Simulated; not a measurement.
# BPH₂ (quintet): trial inputs and their diagnosis

2 inputs are run for BPH₂ (quintet) as typed; the log has to tell whether the result can be used and what must change.

Method: the settings change from run to run; program: unnamed code, Gaussian basis.

28 further runs of the same task are left out: 3 for a known fault of the program, 13 that didn't finish, 12 set aside as unsound or not needed.

**1. The system**

The geometry is a PBE0/def2-TZVP stationary point (not a proven minimum) of the parent state, kept for this charge and spin.

4 atoms, charge 0, spin multiplicity 5.

Atoms are counted from 1 here; the program's logs count them from 0.

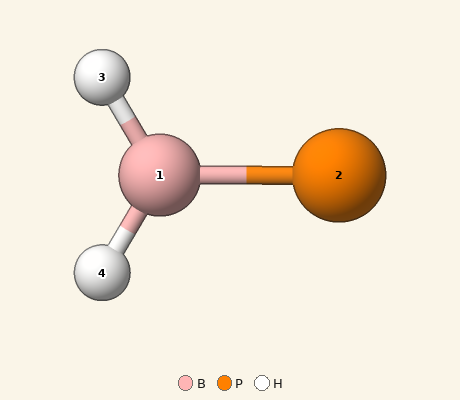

The structure; boron pink, phosphorus orange, hydrogen white; atoms are numbered from 1 in the order of the file.

**2. Input 1**

The input, in.yaml:

```yaml
crystal:
  periodic: [false, false, false]
  atoms:
    - {symbol: B, position_ang: [0.000000, 0.000000, 1.306995]}
    - {symbol: P, position_ang: [0.000000, 0.000000, -0.580784]}
    - {symbol: H, position_ang: [0.000000, 1.031797, 1.914372]}
    - {symbol: H, position_ang: [0.000000, -1.031797, 1.914372]}
basis:
  gaussian: {orbitals: "6-31++G**"}
magnetization: {spin_polarized: false, initial_magnetization: 5}
correlation: {method: bccd, electrons: outside_noble_gas}
```

The run is started by

```sh
> dft run in.yaml --threads 1 --pin off --events-out ev --progress --plain --max-ram 2393MiB
```

Output:

```text
Error: a molecule whose nuclei and cores have a total charge of 22 cannot have a net charge of 0 together with 5 unpaired electrons
```

Wall time 0.12 s (1 thread of Intel Xeon at 2.50GHz, shared host).

What is wrong: The run was refused. The number of unpaired electrons doesn't fit the electron count. Cure: make charge and initial_magnetization agree.

**3. Input 2**

The input, in.yaml:

```yaml
crystal:
  periodic: [false, false, false]
  atoms:
    - {symbol: B, position_ang: [0.000000, 0.000000, 1.306995]}
    - {symbol: P, position_ang: [0.000000, 0.000000, -0.580784]}
    - {symbol: H, position_ang: [0.000000, 1.031797, 1.914372]}
    - {symbol: H, position_ang: [0.000000, -1.031797, 1.914372]}
basis:
  gaussian: {orbitals: cc-pVDZ}
magnetization: {spin_polarized: false, initial_magnetization: 4}
correlation: {method: sc_nevpt2, electrons: outside_noble_gas, active_space: {window: {electrons: 6, orbitals: 6}, places: [1, 2]}}
scf: {lower_state_search: off}
```

Launched as before.

Output:

```text
Error: invalid value for `correlation.active_space`: name one of window, places and ras
```

Run time: 0.14 s. Hardware: 1 thread of Intel Xeon at 2.50GHz, shared host.

What is wrong: The run was refused. The active space is defined twice. Fix: keep one definition.

**4. Summary**

| input | level | ended | cause | time |
| --- | --- | --- | --- | --- |
| 1 | BCCD on ROHF/6-31++G** | refused | the number of unpaired electrons doesn't fit the electron count | 0.12 s |
| 2 | NEVPT2(6,6)/cc-pVDZ | refused | the active space is defined twice | 0.14 s |

2 refused.
